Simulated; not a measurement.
# Ru: which structure is lowest, part 3 of 3

2 trial structures of Ru are relaxed, then compared.

DFT PBEsol, scalar-relativistic, plane waves, PAW. Earlier steps stand in the parts before.

## (8) The relaxation (candidate B)

input.yaml

```yaml
crystal:
  lattice:
    - [1.6954363804, 0.9788606506, 1.5289500003]
    - [-1.6954363804, 0.9788606506, 1.5289500003]
    - [0.0, -1.9577213012, 1.5289500003]
  atoms:
    - { symbol: Ru, position: [0.5, 0.5, 0.5] }
basis:
  ecutwfc: 420
kpoints:
  mp_grid: { grid: [24, 24, 24] }
hamiltonian:
  xc: pbesol
scf:
  occupations: { method: gaussian, width: 0.1 }
output:
  forces: true
  stress: true
  eigenvalues: true
relax:
  adjacent_minimum: "off"
  f_tol: 0.01
  max_steps: 80
  cell: { stress_tol: 0.05 }
```

Output:

```text
Warning: RAYON_NUM_THREADS=1 ignored (pool sized by the plan → 1); use --threads N
Engine: dft, aarch64-unknown-linux-gnu
Pseudopotentials: kind: paw
Pseudopotential: Ru, paw, valence charge 16, recommended cutoff 420 eV (normal), Ru.paw
Functional definition: PBEsol
  exchange = pbesol_x
  correlation = pbesol_c
Crystal: 1 atoms, lattice volume = 15.225 Å³
Basis set: ecut = 420 eV, 287 PW (Γ), exchange–correlation on 36×36×36 points (8 copies of the dense FFT grid, shifted against one another)
Bands: 12, of which v1, the nominal top of the filled ones, is band 8 counted from 1 (7 counted from 0)
Symmetry: 12 space group operations
Space group: R-3m (ITA 166), of the structure as read, at distance tolerance 2.5e-5 Å
k-points: 1313 of 13824
Non-local potential: Ru, projectors of the file, l = 0: 3, l = 1: 2, l = 2: 2, l = 3: 1
PAW form: soft (Blöchl's): semilocal exchange-correlation on the pseudo side does not see the compensation charge
PAW frozen core: Ru, regenerated for the run's functional, and the local potential with it (the file was generated under x = pbe(κ = 0.804, μ = 0.2195149727645171), c = pbe(β = 0.06672455060314922))
PAW one-centre angular grid: Ru, 590 points (default); XC on 64 Gauss nodes
Initial density: superposition of atomic densities (neutral atoms: chi_scale 0, normalization atom), corrected by the library's trained network
Initial wavefunctions: pseudopotential atomic-orbital guess
Functional: x = pbesol(κ = 0.804, μ = 0.12345679012345678), c = pbesol(β = 0.046)
SCF iter   1: F=—  HF=-5815.277658 eV  |F-HF|=—  |Δ(HF+E_count)|=         —  Δρ=1.31e-2  dr2=1.54e-2  ethr=1.77e-3  ⟨swp⟩=5.0  Hψ=88545  notcnv=0
preconditioner: auto → none  [metal: Δε(μ)=0.001 eV  Ē_g=10.536 eV  σ=0.100 eV  W_gap=0.01  n_scr=6 (ndim 8)  ℏωp=26.9 eV  f_vac=0.000  D(μ)=1.46/eV (n_scr^D=20)  sad-step TF]
SCF iter   2: F=—  HF=-5815.272806 eV  |F-HF|=—  |Δ(HF+E_count)|=   4.85e-3  Δρ=5.33e-3  dr2=2.17e-3  ethr=9.63e-5  ⟨swp⟩=1.1  Hψ=27292  notcnv=0
SCF iter   3: F=—  HF=-5815.272331 eV  |F-HF|=—  |Δ(HF+E_count)|=   4.75e-4  Δρ=7.81e-4  dr2=2.93e-5  ethr=1.36e-5  ⟨swp⟩=2.2  Hψ=25001  notcnv=0
SCF iter   4: F=—  HF=-5815.272394 eV  |F-HF|=—  |Δ(HF+E_count)|=   6.32e-5  Δρ=1.78e-4  dr2=3.64e-6  ethr=1.83e-7  ⟨swp⟩=2.9  Hψ=25714  notcnv=0
iter 5 did not close the SCF: its close was put off for the readings that it lacked (scf_convergence_deferred on its scf_iter line)
SCF iter   5: F=-5815.272393 eV  HF=-5815.272393 eV  |F-HF|=4.54e-8  |Δ(HF+E_count)|=   1.08e-6  Δρ=3.43e-5  dr2=7.51e-8  ethr=2.27e-8  ⟨swp⟩=3.0  Hψ=26271  notcnv=0
SCF iter   6: F=-5815.272393 eV  HF=-5815.272393 eV  |F-HF|=5.58e-10  |Δ(HF+E_count)|=   2.22e-8  Δρ=8.29e-6  dr2=2.91e-9  ethr=4.69e-10  ⟨swp⟩=2.3  Hψ=59121  notcnv=0
SCF 1 converged in 6 iterations: F = -5815.272393 eV  dr2 = 2.91e-9
relax step   1: F+E_penalty+E_count = -5815.27239314 eV  Δ(F+E_penalty+E_count) = +0.000e0 eV  max|allowed force component| = 0.000e0 eV/Å  Δτ_max = 0.0000 Å  P = -0.041 GPa  Ω = 15.225 Å³  (6 SCF iters, dr2 threshold 1.00e-7 eV, accepted)
Crystal: 1 atoms, lattice volume = 15.262 Å³
Initial density: handed on by an earlier stage of this run
Initial wavefunctions: those handed on with the density
iter 1 solved again at ethr=2.91e-6 eV; its pass at ethr=3.10e-3 eV (dr2=4.65e-4 eV) is discarded
SCF iter   1: F=—  HF=-5815.276408 eV  |F-HF|=—  |Δ(HF+E_count)|=         —  Δρ=2.34e-3  dr2=4.21e-4  ethr=2.91e-6  ⟨swp⟩=2.1  Hψ=122585  notcnv=0
preconditioner: auto → none  [metal: Δε(μ)=0.004 eV  Ē_g=10.536 eV  σ=0.100 eV  W_gap=0.02  n_scr=6 (ndim 8)  ℏωp=26.9 eV  f_vac=0.000  D(μ)=1.39/eV (n_scr^D=18)]
SCF iter   2: F=—  HF=-5815.276333 eV  |F-HF|=—  |Δ(HF+E_count)|=   7.52e-5  Δρ=1.13e-3  dr2=6.03e-5  ethr=2.63e-6  ⟨swp⟩=1.0  Hψ=15756  notcnv=0
SCF iter   3: F=—  HF=-5815.276348 eV  |F-HF|=—  |Δ(HF+E_count)|=   1.46e-5  Δρ=2.82e-4  dr2=7.05e-6  ethr=3.77e-7  ⟨swp⟩=2.0  Hψ=23916  notcnv=0
SCF iter   4: F=—  HF=-5815.276346 eV  |F-HF|=—  |Δ(HF+E_count)|=   1.36e-6  Δρ=6.12e-5  dr2=4.09e-7  ethr=4.40e-8  ⟨swp⟩=2.5  Hψ=24057  notcnv=0
SCF iter   5: F=-5815.276346 eV  HF=-5815.276346 eV  |F-HF|=1.75e-9  |Δ(HF+E_count)|=   9.17e-8  Δρ=1.21e-5  dr2=4.30e-9  ethr=6.25e-10  ⟨swp⟩=5.0  Hψ=75720  notcnv=0
SCF 2 converged in 5 iterations: F = -5815.276346 eV  dr2 = 4.30e-9
relax step   2: F+E_penalty+E_count = -5815.27634626 eV  Δ(F+E_penalty+E_count) = -3.953e-3 eV  max|allowed force component| = 0.000e0 eV/Å  Δτ_max = 0.0000 Å  P = -0.447 GPa  Ω = 15.262 Å³  energy of the carried Pulay correction = -3.557e-6 eV  (5 SCF iters, dr2 threshold 1.00e-7 eV, accepted)
Crystal: 1 atoms, lattice volume = 15.180 Å³
Basis set: ecut = 420 eV, 305 PW (Γ), exchange–correlation on 36×36×36 points (8 copies of the dense FFT grid, shifted against one another)
iter 1 solved again at ethr=2.42e-5 eV; its pass at ethr=3.10e-3 eV (dr2=3.87e-3 eV) is discarded
SCF iter   1: F=—  HF=-5815.281934 eV  |F-HF|=—  |Δ(HF+E_count)|=         —  Δρ=7.11e-3  dr2=3.48e-3  ethr=2.42e-5  ⟨swp⟩=1.6  Hψ=119610  notcnv=0
preconditioner: auto → none  [metal: Δε(μ)=0.005 eV  Ē_g=10.595 eV  σ=0.100 eV  W_gap=0.03  n_scr=6 (ndim 8)  ℏωp=27.0 eV  f_vac=0.000  D(μ)=1.46/eV (n_scr^D=18)]
SCF iter   2: F=—  HF=-5815.281306 eV  |F-HF|=—  |Δ(HF+E_count)|=   6.28e-4  Δρ=3.38e-3  dr2=5.06e-4  ethr=2.18e-5  ⟨swp⟩=1.0  Hψ=15756  notcnv=0
SCF iter   3: F=—  HF=-5815.281262 eV  |F-HF|=—  |Δ(HF+E_count)|=   4.41e-5  Δρ=5.10e-4  dr2=1.41e-5  ethr=3.16e-6  ⟨swp⟩=1.0  Hψ=15757  notcnv=0
SCF iter   4: F=—  HF=-5815.281283 eV  |F-HF|=—  |Δ(HF+E_count)|=   2.06e-5  Δρ=5.01e-5  dr2=7.60e-8  ethr=6.25e-10  ⟨swp⟩=4.4  Hψ=81256  notcnv=0
SCF iter   5: F=-5815.281283 eV  HF=-5815.281283 eV  |F-HF|=2.43e-8  |Δ(HF+E_count)|=   3.47e-8  Δρ=1.57e-5  dr2=3.14e-8  ethr=4.75e-10  ⟨swp⟩=2.4  Hψ=56624  notcnv=0
the search or the solves at the SCF's close seem to have found levels that the self-consistency loop had missed (the run counts 2). By its estimate they hold under 1e-12 electrons; where the run keeps them, the occupations were computed again with them
SCF 3 converged in 5 iterations: F = -5815.281283 eV  dr2 = 3.14e-8
relax step   3: F+E_penalty+E_count = -5815.28128263 eV  Δ(F+E_penalty+E_count) = -4.936e-3 eV  max|allowed force component| = 0.000e0 eV/Å  Δτ_max = 0.0000 Å  P = +1.158 GPa  Ω = 15.180 Å³  energy of the carried Pulay correction = +3.772e-5 eV  (5 SCF iters, dr2 threshold 1.00e-7 eV, accepted)
Crystal: 1 atoms, lattice volume = 15.261 Å³
iter 1 solved again at ethr=3.61e-8 eV; its pass at ethr=3.10e-3 eV (dr2=5.78e-6 eV) is discarded
SCF iter   1: F=—  HF=-5815.281488 eV  |F-HF|=—  |Δ(HF+E_count)|=         —  Δρ=2.41e-4  dr2=6.16e-6  ethr=3.61e-8  ⟨swp⟩=2.1  Hψ=105159  notcnv=0
preconditioner: auto → none  [metal: Δε(μ)=0.002 eV  Ē_g=10.548 eV  σ=0.100 eV  W_gap=0.01  n_scr=6 (ndim 8)  ℏωp=26.9 eV  f_vac=0.000  D(μ)=1.47/eV (n_scr^D=18)]
SCF iter   2: F=—  HF=-5815.281508 eV  |F-HF|=—  |Δ(HF+E_count)|=   1.99e-5  Δρ=1.24e-4  dr2=8.34e-7  ethr=3.61e-8  ⟨swp⟩=2.0  Hψ=20832  notcnv=0
SCF iter   3: F=—  HF=-5815.281509 eV  |F-HF|=—  |Δ(HF+E_count)|=   1.55e-7  Δρ=4.70e-5  dr2=1.29e-7  ethr=5.21e-9  ⟨swp⟩=2.5  Hψ=25650  notcnv=0
SCF iter   4: F=-5815.281509 eV  HF=-5815.281509 eV  |F-HF|=2.75e-10  |Δ(HF+E_count)|=   8.57e-8  Δρ=3.37e-6  dr2=8.93e-10  ethr=6.25e-10  ⟨swp⟩=4.0  Hψ=52216  notcnv=0
SCF 4 converged in 4 iterations: F = -5815.281509 eV  dr2 = 8.93e-10
relax step   4: F+E_penalty+E_count = -5815.28150860 eV  Δ(F+E_penalty+E_count) = -2.260e-4 eV  max|allowed force component| = 0.000e0 eV/Å  Δτ_max = 0.0000 Å  P = -0.168 GPa  Ω = 15.261 Å³  energy of the carried Pulay correction = +1.565e-5 eV  (4 SCF iters, dr2 threshold 1.00e-7 eV, accepted)
Crystal: 1 atoms, lattice volume = 15.251 Å³
iter 1 solved again at ethr=8.17e-10 eV; its pass at ethr=3.10e-3 eV (dr2=1.31e-7 eV) is discarded
SCF iter   1: F=—  HF=-5815.281497 eV  |F-HF|=—  |Δ(HF+E_count)|=         —  Δρ=3.25e-5  dr2=1.10e-7  ethr=8.17e-10  ⟨swp⟩=2.9  Hψ=112647  notcnv=0
preconditioner: auto → none  [metal: Δε(μ)=0.002 eV  Ē_g=10.554 eV  σ=0.100 eV  W_gap=0.01  n_scr=6 (ndim 8)  ℏωp=26.9 eV  f_vac=0.000  D(μ)=1.47/eV (n_scr^D=18)]
SCF iter   2: F=-5815.281517 eV  HF=-5815.281517 eV  |F-HF|=1.15e-9  |Δ(HF+E_count)|=   2.01e-5  Δρ=1.63e-5  dr2=1.38e-8  ethr=4.49e-10  ⟨swp⟩=3.0  Hψ=56104  notcnv=0
SCF 5 converged in 2 iterations: F = -5815.281517 eV  dr2 = 1.38e-8
relax step   5: F+E_penalty+E_count = -5815.28151685 eV  Δ(F+E_penalty+E_count) = -8.249e-6 eV  max|allowed force component| = 0.000e0 eV/Å  Δτ_max = 0.0000 Å  P = -0.002 GPa  Ω = 15.251 Å³  energy of the carried Pulay correction = +1.843e-5 eV  (2 SCF iters, dr2 threshold 7.19e-8 eV, accepted)
Initial wavefunctions: pseudopotential atomic-orbital guess (no wavefunctions were taken with the density)
iter 1 solved again at ethr=2.06e-8 eV; its pass at ethr=3.10e-3 eV (dr2=3.29e-6 eV) is discarded
SCF iter   1: F=—  HF=-5815.281468 eV  |F-HF|=—  |Δ(HF+E_count)|=         —  Δρ=3.31e-4  dr2=8.93e-7  ethr=2.06e-8  ⟨swp⟩=3.0  Hψ=134939  notcnv=0
SCF iter   2: F=—  HF=-5815.281494 eV  |F-HF|=—  |Δ(HF+E_count)|=   2.66e-5  Δρ=1.59e-4  dr2=1.58e-7  ethr=5.58e-9  ⟨swp⟩=1.3  Hψ=17616  notcnv=0
SCF iter   3: F=—  HF=-5815.281496 eV  |F-HF|=—  |Δ(HF+E_count)|=   2.02e-6  Δρ=3.61e-5  dr2=2.08e-8  ethr=9.88e-10  ⟨swp⟩=1.6  Hψ=18035  notcnv=0
SCF iter   4: F=—  HF=-5815.281496 eV  |F-HF|=—  |Δ(HF+E_count)|=   9.54e-8  Δρ=6.62e-6  dr2=1.10e-9  ethr=1.30e-10  ⟨swp⟩=2.5  Hψ=24423  notcnv=0
SCF iter   5: F=—  HF=-5815.281496 eV  |F-HF|=—  |Δ(HF+E_count)|=   2.86e-9  Δρ=1.14e-6  dr2=2.03e-11  ethr=6.85e-12  ⟨swp⟩=2.3  Hψ=23953  notcnv=0
SCF iter   6: F=-5815.281496 eV  HF=-5815.281496 eV  |F-HF|=1.82e-12  |Δ(HF+E_count)|=  9.46e-11  Δρ=5.18e-8  dr2=8.95e-14  ethr=1.00e-12  ⟨swp⟩=5.0  Hψ=57678  notcnv=0
SCF 6 converged in 6 iterations: F = -5815.281496 eV  dr2 = 8.95e-14
relax step   6: F+E_penalty+E_count = -5815.28149638 eV  Δ(F+E_penalty+E_count) = +2.047e-5 eV  max|allowed force component| = 0.000e0 eV/Å  Δτ_max = 0.0000 Å  P = +0.019 GPa  Ω = 15.251 Å³  stress off target by 2.52e-2 GPa  SCF on the basis re-selected at this cell (its energy is not comparable with the rows above)  (6 SCF iters)
basis re-selected at this cell: Δ(F+E_penalty+E_count) = +2.047e-5 eV, ΔP = +0.021 GPa vs the last step (what re-selecting the basis moved, of the pressure what is left beyond the Pulay correction that the steps carried, after the strain that the cell walked since its last selection, with what the two solves' SCF thresholds leave and, on support functions, any second-order correction that the steps lacked; it is no measure of the basis error at this ecutwfc). This SCF's stress stands 2.52e-2 GPa from its target on what of the cell is left free (relax.cell.stress_tol is 5.00e-2 GPa) and its largest allowed force component is 0.00e0 eV/Å (relax.f_tol is 1.00e-2 eV/Å): within both
SCF converged after 6 iterations
Free energy (F): -5815.281496 eV
Harris-Foulkes:  -5815.281496 eV  (|F-HF|=1.82e-12)
Internal energy: -5815.274143 eV  (E = F + TS)
E sigma→0 (E₀):  -5815.277820 eV
Entropy (-TS):   -0.007353 eV (-7.353 meV/atom)
Fermi energy:    20.495345 eV
--- Per-component energies (eV) ---
  E_band       = -99.539638
  E_kinetic    = 516.095790
  E_local      = -1460.641653  (includes V_loc(G=0)·N_el)
  E_nonlocal   = 347.429961
  E_hartree    = 479.827863
  E_xc         = -188.827538
  E_vxc        = -237.830648  (∫ρ·V_xc dr)
  E_paw        = -3400.614346  (= ΣΔE_a)
  E_vpaw       = -224.248631  (= ΣTr[D̂ρ^β])
  E_aug_tail   = -0.000177  (compensation charges beyond the density's cutoff)
  E_ewald      = -2108.797339
  E_core_change = 0.253296  (= ΣΔE_core)
  E_smearing   = -0.007353  (= −TS)
  E_closure    = 0.000000  (closes the sum)
  Σ components = -5815.281496   (vs F -5815.281496, Δ=0.00e0)
--- Forces (eV/Å), atoms counted from 1 ---
  atom   1  Ru    -0.00000000     0.00000000    -0.00000000
  max |Σ_I F_I| component: 3.37e-29 eV/Å
--- Stress (GPa, compression-positive) ---
        0.025215       0.000000      -0.000000
        0.000000       0.025215       0.000000
        0.000000       0.000000       0.007279
  P = ⅓ Tr σ = 0.0192 GPa (0.192 kbar)
--- Band table (eV; the first three rows and the last of 1313) ---
  k-point 0: bands = ["-52.5022", "-21.8751", "-21.8751", "-21.8747", "13.0585", "14.8563", "14.8563", "22.2032", "22.2032", "22.2042", "37.2048", "37.2140"]
  k-point 1: bands = ["-52.4996", "-21.8962", "-21.8733", "-21.8730", "13.1143", "14.8687", "14.9132", "22.1425", "22.1432", "22.2081", "36.8693", "37.3114"]
  k-point 2: bands = ["-52.4921", "-21.9585", "-21.8680", "-21.8677", "13.2739", "14.9052", "15.0872", "21.9686", "21.9693", "22.2214", "36.0073", "37.6114"]
  k-point 1312: bands = ["-52.0569", "-22.7537", "-22.7526", "-22.7526", "15.4821", "15.4870", "15.4870", "24.4080", "24.4080", "29.4515", "33.4180", "33.4344"]
--- Relaxed structure (5 steps of the walk, 5 accepted, 1 SCFs on fresh bases) ---
  F+E_penalty+E_count = -5815.28149638 eV   max|allowed force component| = 0.000e0 eV/Å   (the final SCF, on the basis selected at the relaxed cell)
  cell:  # Å, volume = 15.2509 Å³
    - [1.7531940414368652, 1.012207051765222, 1.4323357503618817]
    - [-1.7531940414368652, 1.012207051765222, 1.4323357503618817]
    - [3.1234787715077033e-32, -2.0244141035304444, 1.4323357503618817]
  atoms:
    - { symbol: Ru, position: [0.5000000000000001, 0.5000000000000001, 0.5] }
```

Run time: 1.9 min. Hardware: 1 thread of an Arm CPU, shared host; peak memory 0.55 GiB.

Relaxation path:

```csv
step,energy from step 1 (eV/cell),largest force component (eV/Å),pressure (GPa),volume (Å³)
1,0.0000,0.0000,-0.04,15.22
2,-0.0040,0.0000,-0.45,15.26
3,-0.0089,0.0000,1.16,15.18
4,-0.0091,0.0000,-0.17,15.26
5,-0.0091,0.0000,0.00,15.25
6,-0.0091,0.0000,0.02,15.25
```

Step 1 is the start. Step 6 repeats the geometry before it on a plane-wave basis chosen anew for that cell, so its energy need not be comparable with the rows above.

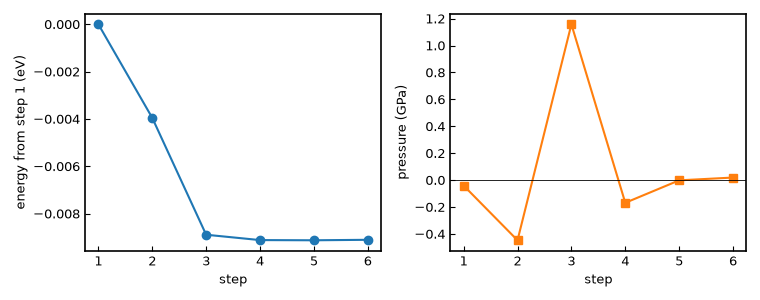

Energy and pressure along the relaxation.

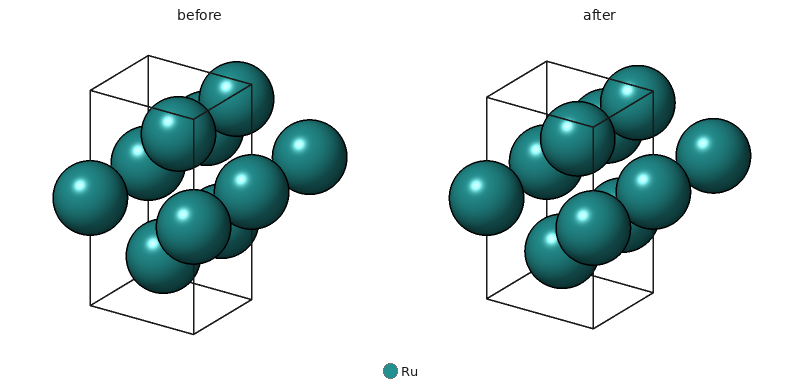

Before and after, at one scale.

Lengths and angles in the start's conventional setting:

|  | before | after | change |
| --- | --- | --- | --- |
| a (Å) | 3.391 | 3.506 | +3.4 % |
| b (Å) | 3.391 | 3.506 | +3.4 % |
| c (Å) | 4.587 | 4.297 | -6.3 % |
| volume (Å³/atom) | 15.22 | 15.25 | +0.2 % |
| shortest distance (Å) | 2.484 | 2.480 | -0.2 % |
| space group (0.01 Å) | R-3m | Pm-3m | changed |

Forces and stress were held to the start's 12 operations: a distortion of lower symmetry was not tested.

## (9) What came out

What follows sums up all 3 parts. Changes of volume or cell count from the first structure of part 1.

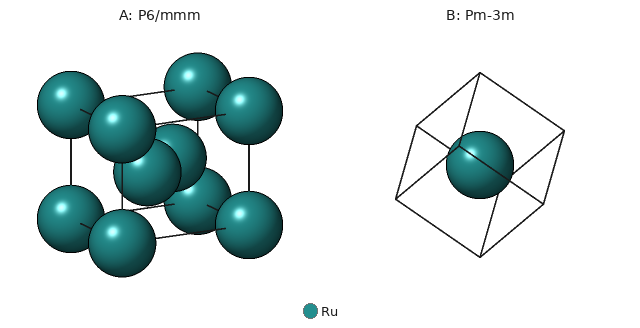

The relaxed structures, one cell each, at one scale.

```
candidate                                     start  space group at the end  atoms  volume (Å³/atom)  energy above the lowest (meV/atom)  gap on the mesh (eV)
        A              omega type (P6/mmm, No. 191)                  P6/mmm      3             13.64                                 0.0                  0.00
        B  trigonal selenium type (P3_121, No. 152)                   Pm-3m      1             15.25                               948.6                  0.00
```

**Reading.** A (P6/mmm) is lowest, 949 meV/atom under B. The ranking holds among these candidates alone. Candidate B ended in another space group than at the start: P3_121 to Pm-3m. Where forces pass 15 eV/Å atoms stand far too close, the PAW spheres overlap strongly and those numbers are rough.
